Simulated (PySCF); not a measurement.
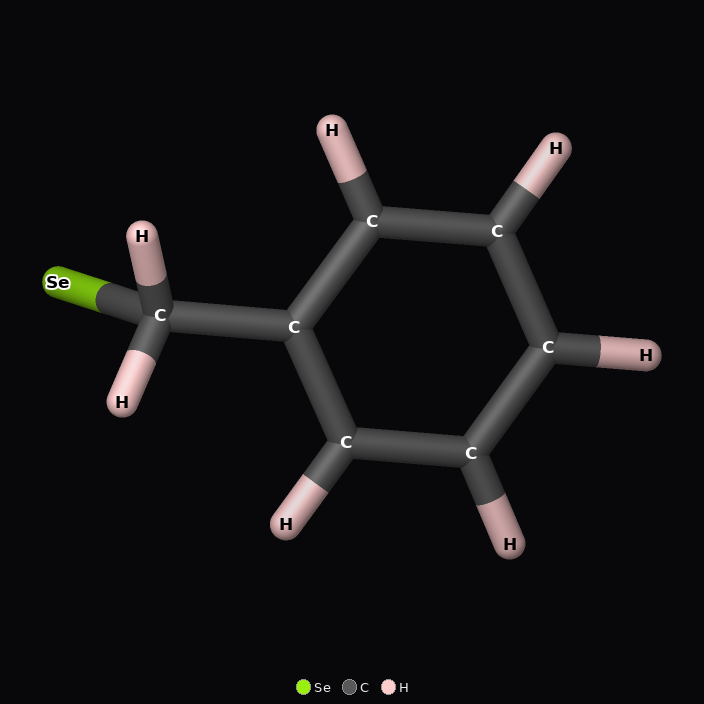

State: charge −1, singlet. The geometry was computed by an optimisation with GFN2-xTB. No frequency run is at hand to confirm it as a minimum. Level of theory: ωB97X-D/def2-SVPD, gas phase (PySCF 2.14.0).

Give the mean static polarisability at this level.

Answer. 138.1 bohr³.

Give the HOMO energy (Kohn–Sham orbital) at this level.

Answer. −2.09 eV.

The geometry is semi-empirical. Around Se such bond lengths and angles can be off by a tenth of an ångström or more and by several degrees, and values that hang on the shape move with them.

Timing: the TDDFT wB97X-D/def2-SVPD run behind this (15 atoms in its input) took 2.4 min (wall time) on one thread of Intel Xeon at 2.5 GHz, with a peak memory of 1.1 GiB. The host was shared with other jobs, which can slow a run.
